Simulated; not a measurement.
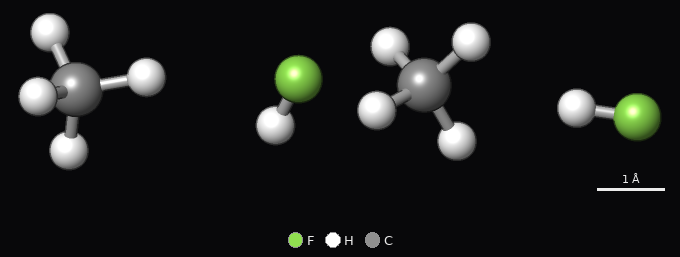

Two geometries of CH5F, drawn at one scale. One is the start of a relaxation, the other its converged end. Style: ball-and-stick. Shown at a tilt.

Computed with RKS PBE0-D4/def2-TZVP. Settings: force threshold 0.005 eV/Å; at most 200 steps.

Which geometry has the lower energy?

Answer. The right one is the relaxed one. The energy falls by 8.71 kJ/mol in 14 accepted moves (16 points after the start). The largest force component goes from 0.63 to 0.00096 eV/Å. The line search rejected the trial steps at points 5, 8 of the run, counted from 0. The forces were under the threshold at step 14 (counted from 0), but the run went on from there. An H atom moves most after the best rigid fit: 0.76 Å. Largest moves by element: H 0.76 Å, F 0.70 Å, C 0.15 Å. Among the contacts that change: C–H 1.106 → 1.089 Å, F–H 0.934 → 0.924 Å. Cost: 14 s on 2 threads of Arm Neoverse V1, on a shared host.
